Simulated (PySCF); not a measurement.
## Single-point calculation, with input and output: C$_{3}$H$_{4}$F$_{2}$

The run: single-point calculation of C$_{3}$H$_{4}$F$_{2}$, multiplicity 3. Method and program: B2PLYP/def2-SVP, UKS (PySCF 2.14.0).

The geometry is that of the parent species in another charge or spin state. The geometry comes from this level: PBE0-D4/def2-TZVP.

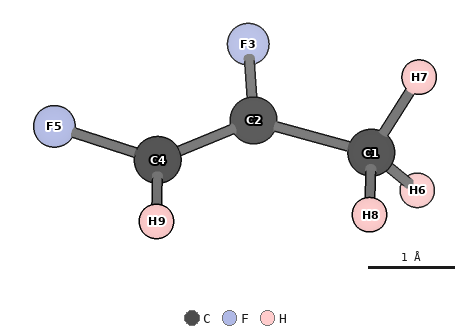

**Figure 1.** The structure as given in the input (ball-and-stick view, seen at a tilt; atoms are numbered from 1 in the order of the input).

Input (calc.py)
```python
from pyscf import gto, dft, mp

molecule = gto.Mole()
molecule.atom = '''
C      0.766000    -0.538500     0.678800
C      0.118800     0.302000    -0.350000
F      0.973700     0.962100    -1.142100
C     -1.184900     0.440400    -0.533100
F     -1.690600     1.221500    -1.488200
H      1.405700    -1.291600     0.210700
H      1.392600     0.072900     1.333800
H      0.016700    -1.045800     1.286400
H     -1.924000    -0.065400     0.072700
'''
molecule.max_memory = 1860
molecule.verbose = 3
molecule.spin = 2
molecule.basis = 'def2-svp'
molecule.build()

calc0 = dft.UKS(molecule, xc='0.53*HF + 0.47*B88, 0.73*LYP')
calc0.grids.level = 5
calc0.conv_tol = 1e-10
calc0.kernel()
if not calc0.converged:
    calc0 = calc0.newton().run(calc0.mo_coeff, calc0.mo_occ)

pt = mp.MP2(calc0, frozen=5).run()
etot = calc0.e_tot + 0.27 * pt.e_corr
print('PT2 part  %.8f' % (0.27 * pt.e_corr))
print('E = %.10f Eh' % etot)
```

Command:
```bash
OMP_NUM_THREADS=1 python calc.py
```

The program's output
```
WARN: HOMO 0.0341970309129502 >= LUMO -0.241447704925767

converged SCF energy = -315.442063337945  <S^2> = 2.0116245  2S+1 = 3.0077397
E(UMP2) = -316.321503411211  E_corr = -0.879440073266036
E(SCS-UMP2) = -316.297778033008  E_corr = -0.855714695062616
PT2 part  -0.23744882
E = -315.6795121577 Eh
```

Key numbers

```json
{"quantity": "outcome", "value": "converged"}
{"quantity": "total energy", "value": "−315.679512 hartree"}
{"quantity": "SCF energy", "value": "−315.442063 hartree"}
{"quantity": "basis functions", "value": "90"}
{"quantity": "⟨S²⟩", "value": "2.012"}
{"quantity": "dipole moment", "value": "2.54 D"}
{"quantity": "hardware", "value": "1 thread of Arm Neoverse V2, 112 GiB of memory available, shared host"}
{"quantity": "wall time", "value": "42 s"}
{"quantity": "peak memory", "value": "0.48 GiB"}
```
